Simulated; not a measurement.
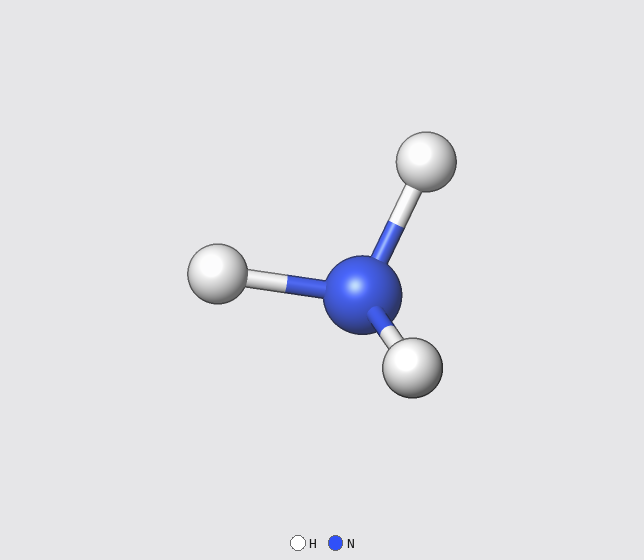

The picture shows a molecular structure as a ball-and-stick model.

The geometry was computed by an optimisation with PBE0-D4/def2-TZVP.

Question: What is the molecular formula?

Answer: NH3, 4 atoms: 1 nitrogen and 3 hydrogen.

Question: Count the bonded pairs by element.

Answer: 3 N–H. Sticks follow a distance rule.

Question: Give the symmetry (Schoenflies symbol).

Answer: C3v.

Question: How many sets of symmetry-equivalent atoms are there?

Answer: 2: 3 H, 1 N.

More results for the same structure follow; atom numbers are the same in all pictures, views and colours differ.

Geometry

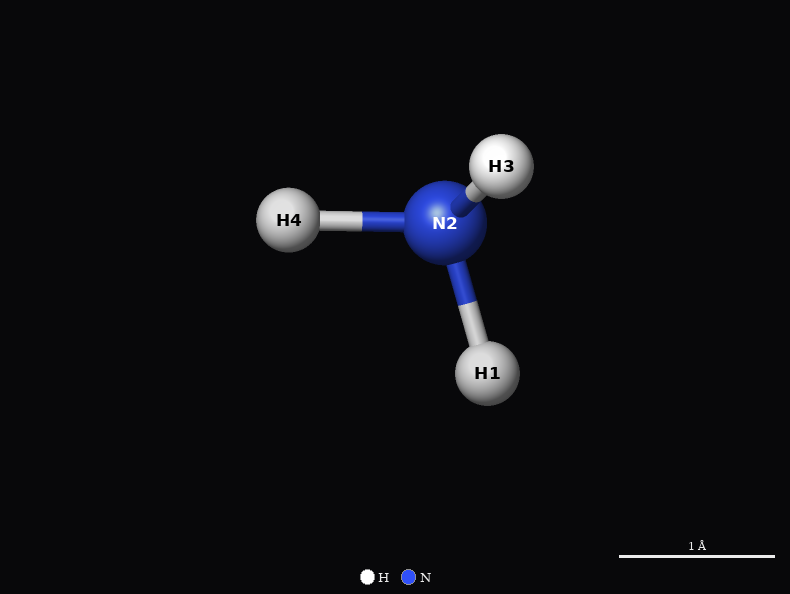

Atoms carry their numbers in the input.

Give the bond lengths.

```csv
bond,length (Å)
H1–N2,1.013
N2–H3,1.013
N2–H4,1.013
```

Electronic properties

Method: RKS PBE0-D4/def2-TZVPP.

What does the calculation give?

- HOMO energy (Kohn–Sham orbital): −7.58 eV
- LUMO energy (Kohn–Sham orbital): 1.03 eV
- HOMO–LUMO gap: 8.62 eV

Charges

The questions are on Mulliken charges. Properties computed with RKS PBE0-D4/def2-TZVP.

Give the Mulliken charges atom by atom.

```tsv
atom	value (e)
H1	0.23
N2	−0.70
H3	0.23
H4	0.23
```

Vibrations

Harmonic vibrations computed with RKS PBE0-D4/def2-TZVP at a stationary point of the same level.

Question: List the wavenumbers.

Answer: 6 modes: 1031, 1670, 1670, 3502, 3631, 3631 cm⁻¹.

Mulliken values depend strongly on the basis set and can even reverse the polarity of a bond.

Wall-clock times with 4 atoms in the input: PBE0-D4/def2-TZVPP, 0.2 s; PBE0-D4/def2-TZVP relaxation, 0.75 s; PBE0-D4/def2-TZVP vibrational analysis, 1.2 s. They ran on 4 threads of AMD EPYC 7R13. Launch command: `dft run in.yaml --threads 4 --pin off --events-out ev --progress --plain --max-ram 66560MiB --backend cpu`. Each time covers all that its run computed. The hosts were shared with other jobs. The program was a development build.
